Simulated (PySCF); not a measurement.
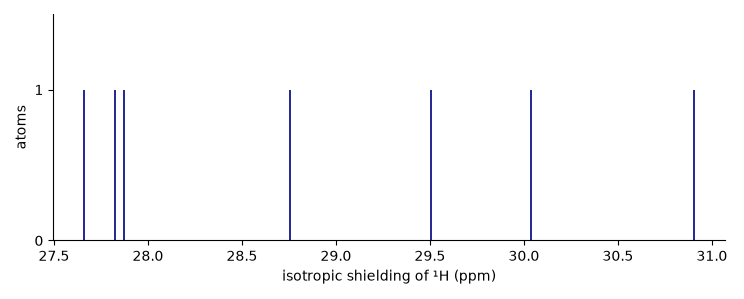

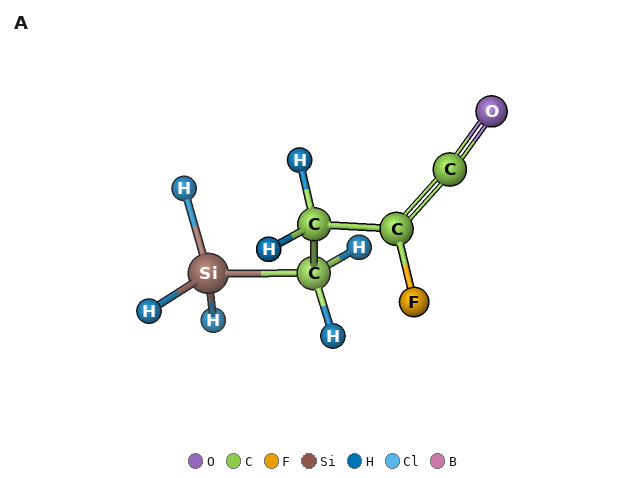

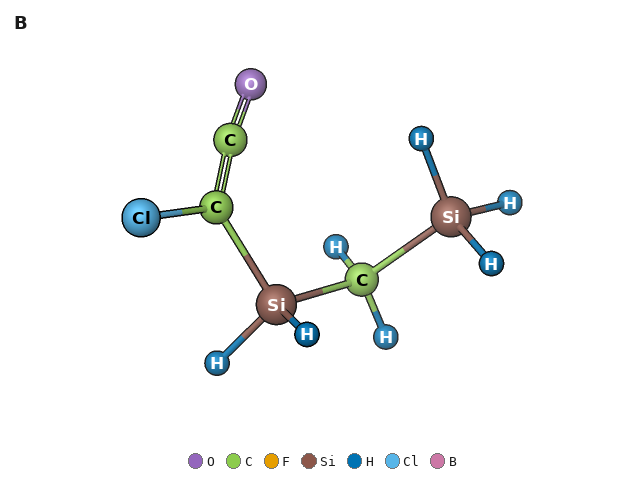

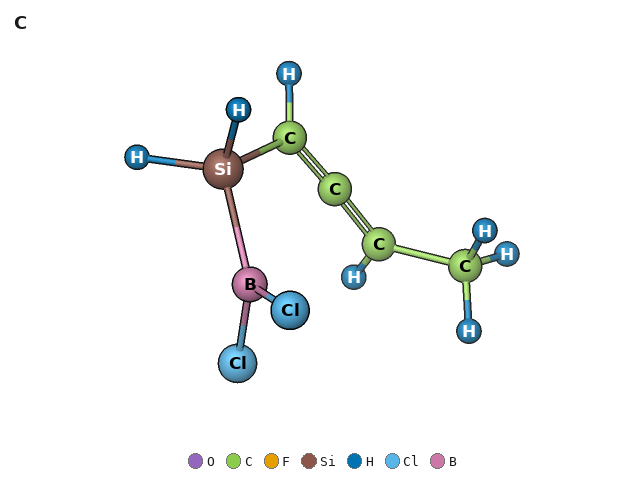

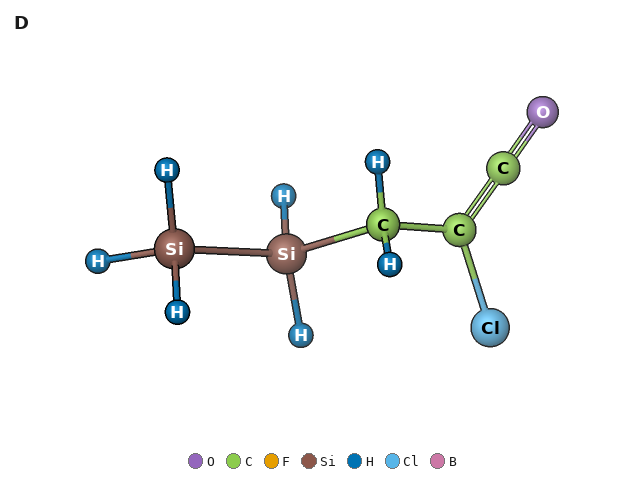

The sticks are computed shieldings of one of the molecules, for one fixed geometry (GFN2-xTB) with near-equal lines merged to their mean. Low shielding means a high chemical shift. Method: GIAO PBE0/pcSseg-1 NMR shielding, non-relativistic, gas phase (PySCF 2.14.0).

Which molecule gives this pattern?

A, `O=C=C(F)CC[SiH3]`. Its 7 H atoms give lines at 27.66, 27.82, 27.87, 28.76, 29.50, 30.04, 30.91 ppm.

The geometry is semi-empirical. Around B, Si such bond lengths and angles can be off by a tenth of an ångström or more and by several degrees, and values that hang on the shape move with them.

Cost: 4 timed runs behind this (PBE0/pcSseg-1 NMR shielding; inputs of 14 to 15 atoms) took 21 to 41 s of wall time each, on one thread of AMD EPYC 7R43 or Arm Neoverse V1. The hosts were shared, so the times are rough.
